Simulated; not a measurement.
# Quasiparticle gap of MoSSe/MoSSe (bilayer of trigonal-prismatic sheets)

Wanted: the fundamental gap of MoSSe/MoSSe (bilayer of trigonal-prismatic sheets) with a many-body correction, and what it costs.

Program: an electronic-structure code. Level of theory: PBE, then G0W0 on it, plane waves, PAW. Results are calculated unless marked as measured.

### 1. The structure

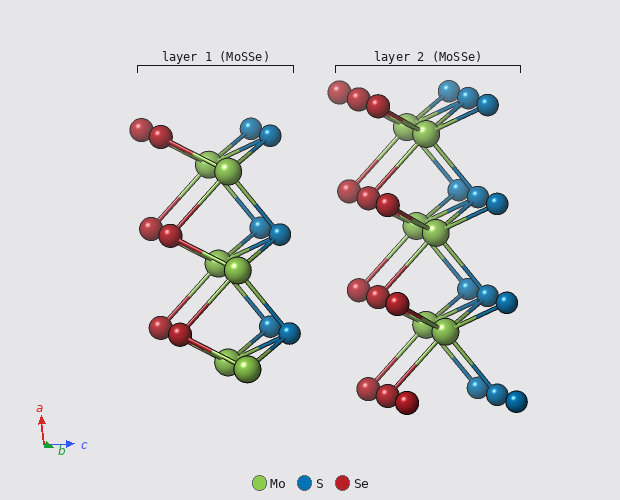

The starting structure, seen from the side, with the c axis across the page (molybdenum green, sulfur blue, selenium red). 3×2×1 cells are drawn. Bonds to atoms that aren't drawn are left out. Some periodic images of atoms are drawn too.

The cell holds 6 atoms: 2 Mo, 2 S and 2 Se. Cell: a = 3.217 Å, b = 3.217 Å, c = 42.000 Å, α = 90.0°, β = 90.0°, γ = 120.0°. Regions: layer 1 (MoSSe), 3 atoms (1 Mo, 1 S and 1 Se); layer 2 (MoSSe), 3 atoms (1 Mo, 1 S and 1 Se). Vacuum lies along c.

The structure was relaxed with PBE-D3(BJ). The runs that relaxed it are not among those shown. The Coulomb interaction is cut off across the vacuum.

### 2. Bands along the symmetry lines

Levels along a band path, at the cheap level, show where the edges lie and whether the meshes to come will hold them.

This step: DFT, PBE, plane waves, PAW; PAW set soft_1.

Contents of input.yaml:

```yaml
crystal:
  lattice:
    - [3.2167932101, 0.0, 0.0]
    - [-1.6083966051, 2.7858246387, 0.0]
    - [0.0, 0.0, 42.0]
  atoms:
    - { symbol: Mo, position: [0.3333333333, 0.6666666667, 0.4289612056] }
    - { symbol: S, position: [0.6666666667, 0.3333333333, 0.4653944444] }
    - { symbol: Se, position: [0.6666666667, 0.3333333333, 0.3882719404] }
    - { symbol: Mo, position: [0.6666666667, 0.3333333333, 0.5752284647] }
    - { symbol: S, position: [0.0, 0.0, 0.6117280596] }
    - { symbol: Se, position: [0.0, 0.0, 0.5345905573] }
  periodic: [true, true, false]
kpoints:
  mp_grid: { grid: [9, 9, 1] }
  band_path:
    path:
      - [0, 0, 0]
      - [0.5, 0, 0]
      - [0.3333333333333, 0.3333333333333, 0]
      - [0, 0, 0]
    npoints: 10
hamiltonian:
  xc: pbe
  pseudopotentials: { kind: paw, paw: { folder: soft_1 } }
scf:
  occupations: { method: fermi_dirac, width: 0.02 }
  n_extra_bands: 6
output:
  eigenvalues: true
  write_density: true
  write_potential: true
  elf: true
  volumetric_format: npy
```

Run with:

```sh
$ dft run input.yaml --threads 4 --pin off --max-ram 17510MiB --backend cpu --events-out ev --progress --plain --runs-dir out
```

Numbers of over 12 decimals in the logs are rounded to 6 here.

What it wrote:

```text
scf.n_extra_bands = 6 over 36 filled bands (N_el = 72.0): the run solves 42 bands
Engine: dft, x86_64-unknown-linux-gnu
Pseudopotentials: kind: paw
Pseudopotential: Mo, paw, valence charge 14, recommended cutoff 420 eV (normal), soft_1/Mo.paw
Pseudopotential: S, paw, valence charge 6, recommended cutoff 420 eV (normal), soft_1/S.paw
Pseudopotential: Se, paw, valence charge 16, recommended cutoff 420 eV (normal), soft_1/Se.paw
Functional definition: PBE
  parameter kappa = 0.804
  parameter beta = 0.066725
  exchange = pbe_x(kappa = kappa, mu = beta*pi^2/3)
  correlation = pbe_c(beta = beta)
Crystal: 6 atoms, lattice volume = 376.380 Å³
Basis set: ecut = 420 eV, 7473 PW (Γ)
Bands: 42, of which v1, the nominal top of the filled ones, is band 36 counted from 1 (35 counted from 0)
Symmetry: 6 space group operations
Space group: P3m1 (ITA 156), of the structure as read, at distance tolerance 7.2e-5 Å
k-points: 12 of 81 (time reversal used)
Non-local potential: Mo, projectors of the file, l = 0: 3, l = 1: 2, l = 2: 2, l = 3: 1
Non-local potential: S, projectors of the file, l = 0: 2, l = 1: 2, l = 2: 1
Non-local potential: Se, projectors of the file, l = 0: 2, l = 1: 2, l = 2: 3, l = 3: 1
PAW form: soft (Blöchl's): semilocal exchange-correlation on the pseudo side does not see the compensation charge
PAW one-centre angular grid: Mo, 590 points (default); XC on 64 Gauss nodes
PAW one-centre angular grid: S, 110 points (default); XC on 64 Gauss nodes
PAW one-centre angular grid: Se, 590 points (default); XC on 64 Gauss nodes
Initial density: superposition of atomic densities (neutral atoms: chi_scale 0, normalization atom)
Initial wavefunctions: pseudopotential atomic-orbital guess
Functional: x = pbe(κ = 0.804, μ = 0.219515), c = pbe(β = 0.066725)
SCF iter   1: F=—  HF=-22661.407346 eV  |F-HF|=—  |Δ(HF+E_count)|=         —  Δρ=4.30e-2  dr2=1.08e1  ethr=3.10e-3  ⟨swp⟩=17.1  Hψ=3373  notcnv=0
preconditioner: auto → Resta (q_TF=auto, 2.071 Å⁻¹)  ε∞=2.9  [insulator: Δε(μ)=1.200 eV  Ē_g=8.351 eV  σ=0.020 eV  W_gap=1.00  n_scr=26 (ndim 8)  ℏωp=11.5 eV  f_vac=0.688  D(μ)=0.00/eV (n_scr^D=0)  ε∞_Penn≈2.9  vacuum switching on, ρ_ref=5.1e-3 e/Å³]
SCF iter   2: F=—  HF=-22660.071618 eV  |F-HF|=—  |Δ(HF+E_count)|=    1.34e0  Δρ=2.63e-2  dr2=8.63e0  ethr=3.10e-3  ⟨swp⟩=4.8  Hψ=1426  notcnv=0  defer=18
preconditioner: auto → LDOS  [insulator: Δε(μ)=0.079 eV  Ē_g=7.278 eV  σ=0.020 eV  W_gap=0.53  n_scr=26 (ndim 8)  ℏωp=11.5 eV  f_vac=0.689  D(μ)=0.81/eV (n_scr^D=8)  ε∞_Penn≈3.5  β→1.0]
SCF iter   3: F=—  HF=-22659.269830 eV  |F-HF|=—  |Δ(HF+E_count)|=   8.02e-1  Δρ=1.16e-2  dr2=2.11e0  ethr=3.10e-3  ⟨swp⟩=4.8  Hψ=1098  notcnv=0  defer=16
SCF iter   4: F=—  HF=-22659.086731 eV  |F-HF|=—  |Δ(HF+E_count)|=   1.83e-1  Δρ=5.89e-3  dr2=1.10e0  ethr=2.93e-3  ⟨swp⟩=3.8  Hψ=942  notcnv=0  defer=19
SCF iter   5: F=—  HF=-22659.000810 eV  |F-HF|=—  |Δ(HF+E_count)|=   8.59e-2  Δρ=3.15e-3  dr2=1.94e-1  ethr=1.53e-3  ⟨swp⟩=4.3  Hψ=1096  notcnv=0  defer=17
SCF iter   6: F=—  HF=-22658.990304 eV  |F-HF|=—  |Δ(HF+E_count)|=   1.05e-2  Δρ=1.67e-3  dr2=6.87e-2  ethr=2.70e-4  ⟨swp⟩=3.8  Hψ=819  notcnv=0  defer=17
SCF iter   7: F=—  HF=-22658.985103 eV  |F-HF|=—  |Δ(HF+E_count)|=   5.20e-3  Δρ=4.59e-4  dr2=3.64e-3  ethr=9.54e-5  ⟨swp⟩=3.6  Hψ=745  notcnv=0  defer=17
SCF iter   8: F=—  HF=-22658.985137 eV  |F-HF|=—  |Δ(HF+E_count)|=   3.39e-5  Δρ=3.18e-4  dr2=4.93e-4  ethr=5.05e-6  ⟨swp⟩=3.3  Hψ=1042  notcnv=0  defer=18
SCF iter   9: F=—  HF=-22658.985125 eV  |F-HF|=—  |Δ(HF+E_count)|=   1.26e-5  Δρ=1.65e-4  dr2=9.57e-5  ethr=6.84e-7  ⟨swp⟩=3.0  Hψ=1004  notcnv=0  defer=17
SCF iter  10: F=—  HF=-22658.985139 eV  |F-HF|=—  |Δ(HF+E_count)|=   1.47e-5  Δρ=6.53e-5  dr2=6.25e-6  ethr=1.33e-7  ⟨swp⟩=3.2  Hψ=871  notcnv=0  defer=17
SCF iter  11: F=—  HF=-22658.985149 eV  |F-HF|=—  |Δ(HF+E_count)|=   9.53e-6  Δρ=2.19e-5  dr2=8.59e-7  ethr=8.68e-9  ⟨swp⟩=3.2  Hψ=1074  notcnv=0  defer=17
SCF iter  12: F=-22658.985150 eV  HF=-22658.985150 eV  |F-HF|=8.94e-9  |Δ(HF+E_count)|=   1.35e-6  Δρ=5.45e-6  dr2=9.55e-8  ethr=1.39e-10  ⟨swp⟩=16.2  Hψ=2584  notcnv=0
SCF 1 converged in 12 iterations: F = -22658.985150 eV  dr2 = 9.55e-8
  greatest PAW one-centre occupation: 1.000 electrons in one spin orbital (limit 2), on the Se atom at site 5 (counted from 0), in its partial waves of l = 2
NSCF: frozen V_eff on 31 k-points
WARN: The output density's exchange-correlation potential varies sharply where the density is thin. Do not read a vacuum level from v_tot or v_xc, or from such a field of the output density. On a cell that repeats whose density bears no net charge and no dipole along the vacuum's axis use v_es (v_loc + v_h of the components); under efield.dipole_correction with no amplitude use v_es + v_field, which holds any externa [...]
SCF converged after 12 iterations
Free energy (F): -22658.985150 eV
Harris-Foulkes:  -22658.985150 eV  (|F-HF|=8.94e-9)
Internal energy: -22658.985150 eV  (E = F + TS)
E sigma→0 (E₀):  -22658.985150 eV
Fermi energy:    -4.676276 eV
--- Per-component energies (eV) ---
  E_band       = -2194.630267
  E_kinetic    = 1279.764532
  E_local      = -357126.438764  (includes V_loc(G=0)·N_el)
  E_nonlocal   = -343.165534
  E_hartree    = 177748.526330
  E_xc         = -702.129207
  E_vxc        = -787.924703  (∫ρ·V_xc dr)
  E_paw        = -11900.368300  (= ΣΔE_a)
  E_vpaw       = -713.947876  (= ΣTr[D̂ρ^β])
  E_aug_tail   = -0.000646  (compensation charges beyond the density's cutoff)
  E_ewald      = 168384.826440
  E_smearing   = -0.000000  (= −TS)
  E_closure    = -0.000000  (closes the sum)
  Σ components = -22658.985150   (vs F -22658.985150, Δ=0.00e0)
--- Band table (eV; the first three rows and the last of 12) ---
  k-point 0: bands = [... 32 lower, -6.5015, -6.5015, -5.7377, -5.1020, -3.0579, -3.0579, -2.6850, -2.6850, ... 2 higher]
  k-point 1: bands = [... 32 lower, -6.7284, -6.5185, -5.7251, -5.3536, -3.3652, -3.1605, -3.0253, -2.7169, ... 2 higher]
  k-point 2: bands = [... 32 lower, -6.8355, -6.7559, -6.2750, -5.8954, -3.9519, -3.4415, -3.4105, -2.8654, ... 2 higher]
  k-point 11: bands = [... 32 lower, -7.8901, -7.5416, -5.8966, -5.3525, -4.2356, -3.6769, -3.1490, -2.5798, ... 2 higher]
```

It took 15 s on 4 threads of Intel Xeon Platinum 8375C at 2.90GHz (Ice Lake), shared host; peak memory 0.88 GiB; 53 s of CPU time.

This step gave:

| Quantity | Value |
| --- | --- |
| filled bands | 36 |
| gap | 0.8664 eV |
| valence top at | Γ |
| conduction bottom at | K |
| least direct gap | 1.117 eV |
| cell height | 42 Å |
| thickness between outer atoms | 9.385 Å |
| ionisation potential (top face) | 5.757 eV |
| electron affinity (top face) | 4.891 eV |

The gap is indirect, with the least direct gap 0.25 eV higher.

Electronic bands along the path, in eV, zero at the top of the highest nominally filled band:

| point | band 33 | band 34 | band 35 | band 36 | band 37 | band 38 | band 39 | band 40 |
| --- | --- | --- | --- | --- | --- | --- | --- | --- |
| Γ | -1.40 | -1.40 | -0.64 | 0.00 | 2.04 | 2.04 | 2.42 | 2.42 |
| M | -1.51 | -1.45 | -0.94 | -0.88 | 1.38 | 1.79 | 1.94 | 2.30 |
| K | -2.79 | -2.44 | -0.79 | -0.25 | 0.87 | 1.43 | 1.95 | 2.52 |
| Γ | -1.40 | -1.40 | -0.64 | 0.00 | 2.04 | 2.04 | 2.42 | 2.42 |

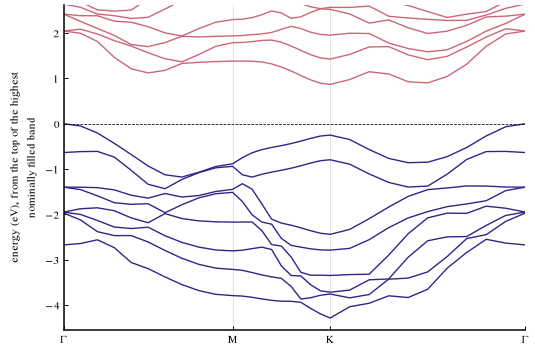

Electronic bands along the path; lines of filled and empty bands in two colours.

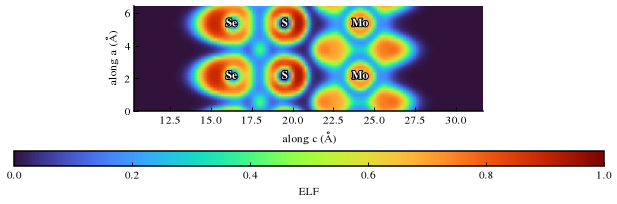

ELF in the ca plane at fractional y = 0.333, with atoms of S and Se and Mo within 0.2 Å of it. It is the smooth field of the valence electrons, not physical close to the nuclei. The far vacuum is left out of the map.

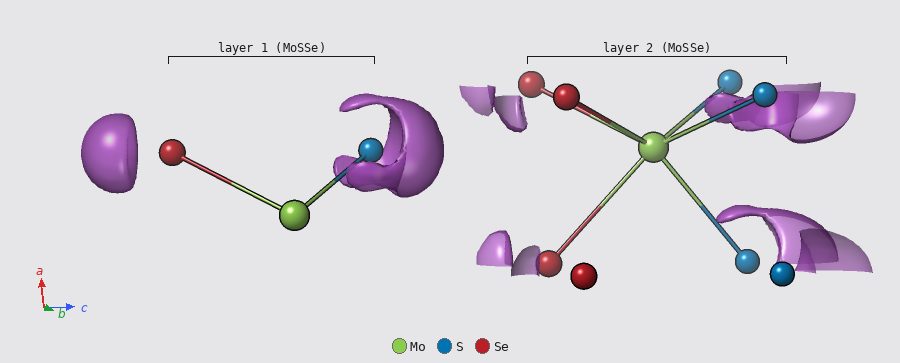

Surface of ELF = 0.85. Bonds to atoms that aren't drawn are left out.

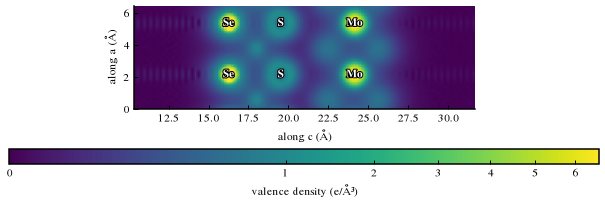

Valence density in the ca plane at fractional y = 0.333, with atoms of S and Se and Mo within 0.2 Å of it. It is the smooth field of the valence electrons, not physical close to the nuclei. The colour scale is stretched toward low values. The far vacuum is left out of the map.

### 3. The quasiparticle correction

Now the one-shot GW correction: screening in the RPA, then the self-energy of the levels asked for. This step takes PAW set soft_1 files.

This step: G0W0 on PBE, plane waves, PAW; PAW set soft_1.

input.yaml, the sections that differ from step 2:

```yaml
kpoints:
  mp_grid: { grid: [6, 6, 1] }
scf:
  occupations: { method: fixed }
  convergence: { dr2_threshold: 1.0e-10 }
gw:
  n_empty_bands: 555
  ecut_chi: 75.0
  qp_bands: [v2, c2]
  qp_kpoints: band_edges
  screening: { model: contour_deformation }
# crystal, hamiltonian: as in step 2
# output: removed
```

What it wrote:

```text
[...]
Crystal: 6 atoms, lattice volume = 376.380 Å³
Basis set: ecut = 420 eV, 7473 PW (Γ)
Bands: 44, of which v1, the nominal top of the filled ones, is band 36 counted from 1 (35 counted from 0)
Symmetry: 6 space group operations
[...]
k-points: 7 of 36 (time reversal used)
[...]
SCF iter   1: F=—  HF=-22661.403628 eV  |F-HF|=—  |Δ(HF+E_count)|=         —  Δρ=4.30e-2  dr2=1.08e1  ethr=3.10e-3  ⟨swp⟩=7.1  Hψ=1510  notcnv=0  defer=37
[...]
SCF iter  17: F=-22658.984704 eV  HF=-22658.984704 eV  |F-HF|=1.75e-10  |Δ(HF+E_count)|=  7.28e-11  Δρ=5.63e-8  dr2=7.06e-11  ethr=1.00e-12  ⟨swp⟩=2.7  Hψ=609  notcnv=0
SCF 1 converged in 17 iterations: F = -22658.984704 eV  dr2 = 7.06e-11
[...]
NSCF: frozen V_eff on 7 k-points
G₀W₀ screening: q 1/7
[... further progress lines ...]
SCF converged after 17 iterations
Free energy (F): -22658.984704 eV
[...]
Internal energy: -22658.984704 eV  (E = F + TS)
E sigma→0 (E₀):  -22658.984704 eV
Fermi energy:    -5.102030 eV
[...]
--- Band table (eV; the first three rows and the last of 7) ---
  k-point 0: bands = [... 32 lower, -6.5011, -6.5011, -5.7376, -5.1020, -3.0572, -3.0572, -2.6830, -2.6830, ... 4 higher]
  k-point 1: bands = [... 32 lower, -6.8749, -6.5913, -5.9230, -5.6164, -3.7376, -3.3166, -3.2201, -2.8671, ... 4 higher]
  k-point 2: bands = [... 32 lower, -6.9487, -6.7052, -6.3949, -6.2799, -3.8294, -3.7196, -3.2188, -3.1541, ... 4 higher]
  k-point 6: bands = [... 32 lower, -7.8895, -7.5413, -5.8945, -5.3511, -4.2351, -3.6768, -3.1480, -2.5794, ... 4 higher]
--- G₀W₀: contour deformation, 7 samples at zero and on the imaginary axis and 1 off it, 36 q-points, 555 empty bands' worth ---
  eigenvalues of the whole cell's RPA ε∞ on this k-mesh (on a slab, of 1 + 4πα/V) = 1.2520, 5.5740, 5.5740; static W/v taken at q = 0 is 0.340290
  gw.qp_kpoints: band_edges: 7 of 7 stored k-points solved, in 1 pass; an edge of the gap read off the rows below is read off those points alone
    ik  band        ε_KS         Σx   Σc(E_QP)       V_xc       Z   E_QP_lin       E_QP  E_QP is
     0    35     -5.7376   -18.3632     1.2186   -17.0889  0.7225    -5.7933    -5.7933  root
     0    36     -5.1020   -19.2814     0.7322   -18.6149  0.7269    -5.0364    -5.0363  root
     0    37     -3.0572   -13.8606    -4.0067   -18.4731  0.7221    -2.4401    -2.4515  root
     0    38     -3.0572   -13.8606    -4.0067   -18.4731  0.7221    -2.4401    -2.4515  root
     1    35     -5.9230   -18.6806     1.4294   -17.1658  0.7287    -6.0085    -6.0082  root
     1    36     -5.6164   -19.1563     1.0992   -18.0901  0.7183    -5.5833    -5.5833  root
     1    37     -3.7376   -13.4398    -3.7404   -17.7125  0.7306    -3.1968    -3.2053  root
     1    38     -3.3166   -14.0018    -4.0266   -18.6318  0.7294    -2.7027    -2.7131  root
     2    35     -6.3949   -19.2666     1.8035   -17.3532  0.7244    -6.5051    -6.5048  root
     2    36     -6.2799   -18.6555     1.4249   -17.1978  0.7119    -6.3126    -6.3126  root
     2    37     -3.8294   -14.2095    -3.9954   -18.7939  0.7211    -3.2296    -3.2404  root
     2    38     -3.7196   -15.3651    -4.0065   -20.0279  0.7154    -3.0497    -3.0633  root
     3    35     -6.0415   -18.5095     1.7996   -16.5180  0.7341    -6.2343    -6.2334  root
     3    36     -5.9853   -17.9044     1.3454   -16.4304  0.7264    -6.1145    -6.1140  root
     3    37     -3.7182   -16.6209    -4.3796   -21.7684  0.7067    -2.9298    -2.9502  root
     3    38     -3.3144   -15.4652    -4.5724   -20.7108  0.7026    -2.6191    -2.6411  root
     4    35     -6.4767   -19.0878     1.6666   -17.3446  0.7219    -6.5535    -6.5533  root
     4    36     -5.9499   -19.3836     1.4609   -17.9132  0.7162    -5.9595    -5.9595  root
     4    37     -4.2005   -13.6736    -3.5917   -17.7929  0.7323    -3.6660    -3.6730  root
     4    38     -3.6900   -14.2411    -3.8662   -18.6953  0.7266    -3.0925    -3.1020  root
     5    35     -6.2779   -19.0847     1.0399   -18.0783  0.7226    -6.2445    -6.2445  root
     5    36     -5.7420   -19.0048     1.0307   -18.0031  0.7217    -5.7130    -5.7130  root
     5    37     -3.8656   -15.1185    -3.8989   -19.6389  0.7178    -3.2321    -3.2441  root
     5    38     -3.3276   -15.6759    -4.3077   -20.6673  0.7077    -2.6279    -2.6440  root
     6    35     -5.8945   -19.1296     0.5436   -18.6990  0.7231    -5.7818    -5.7816  root
     6    36     -5.3511   -19.0929     0.5454   -18.6564  0.7227    -5.2424    -5.2421  root
     6    37     -4.2351   -16.0346    -3.7493   -20.4572  0.7177    -3.5491    -3.5618  root
     6    38     -3.6768   -16.0256    -3.7650   -20.4692  0.7170    -2.9858    -2.9983  root
```

Elapsed: 7.8 min, on 4 threads; peak memory 6.9 GiB.

Numbers from this step:

- bands summed: 591
- plane waves in the screening matrix: 539
- q-points in the mesh: 36
- G0W0 gap on the mesh: 1.363 eV
- k of the valence top: 0, 0, 0
- k of the conduction bottom: 0.1667, 0.1667, 0
- starting gap on the mesh: 0.8669 eV
- Z at the valence top: 0.7269
- Z at the conduction bottom: 0.7323
- least direct G0W0 gap on the computed points: 1.680 eV

The gap on the mesh goes from 0.87 eV to 1.36 eV, a correction of +0.50 eV, though a band edge has moved to another state.

[end of part 1 of 2]

[Paths, hosts, dates, memory and timing lines, banners, echoed tables and standing remarks are left out of the program output.]

[Logs are printed without paths, hosts, clocks, repeated set-up lines and the standing remarks that a program may print on its own settings, such as how far it seeks lower states.]

[Runs of the session that timed out or met a known fault of the program may be left out.]

[Cells called generated may have been cut or substituted from an entry of the Crystallography Open Database or the Materials Project.]

[Hosts, paths, dates, database ids (printed as entryN), source tags and the programs' standing remarks are cut or masked in the printed files.]
